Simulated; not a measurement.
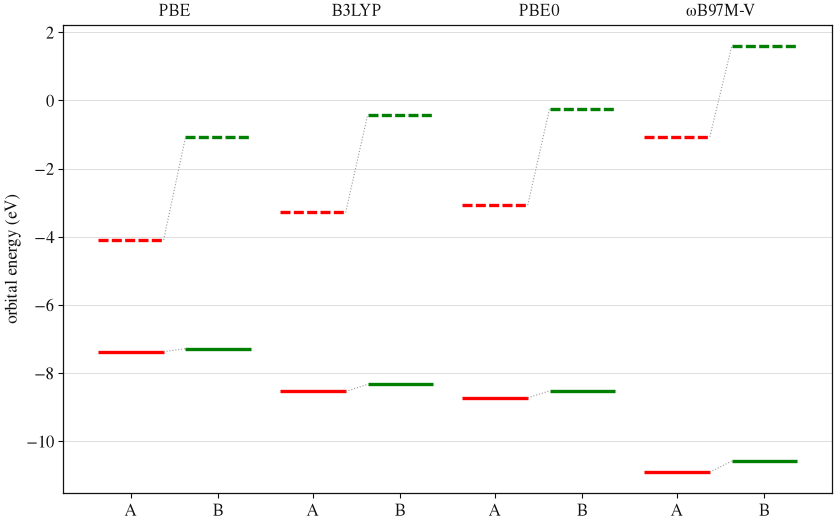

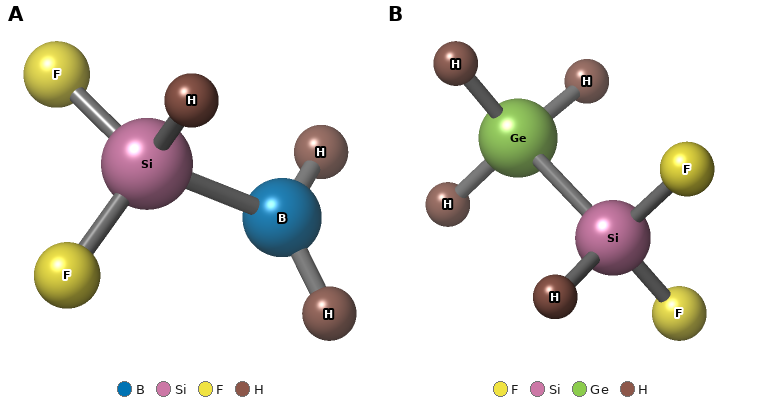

One change: A, BSiH₃F₂ (SMILES B[SiH](F)F), becomes B, GeSiH₄F₂ (SMILES F[SiH](F)[GeH3]). BH₂ on Si is replaced by GeH₃. HOMO (solid) and LUMO (dashed) computed in def2-TZVPP at PBE0-D4/def2-TZVP geometries, both minima by their frequencies, gas phase. Empty levels above zero depend strongly on the basis.

What does the change do to HOMO and LUMO?

Answer. PBE: the HOMO rises by 0.09 eV, the LUMO rises by 3.01 eV, and the separation goes from 3.28 to 6.20 eV. B3LYP: the HOMO rises by 0.21 eV, the LUMO rises by 2.85 eV, and the separation goes from 5.26 to 7.89 eV. PBE0: the HOMO rises by 0.20 eV, the LUMO rises by 2.83 eV, and the separation goes from 5.65 to 8.28 eV. ωB97M-V: the HOMO rises by 0.32 eV, the LUMO rises by 2.65 eV, and the separation goes from 9.84 to 12.17 eV.

Do the functionals agree on the effect?

Answer. They agree on the direction for both levels; the HOMO shift lies between 0.09 and 0.32 eV and the LUMO shift between 2.65 and 3.01 eV, while the separations themselves differ by up to 6.6 eV between functionals.
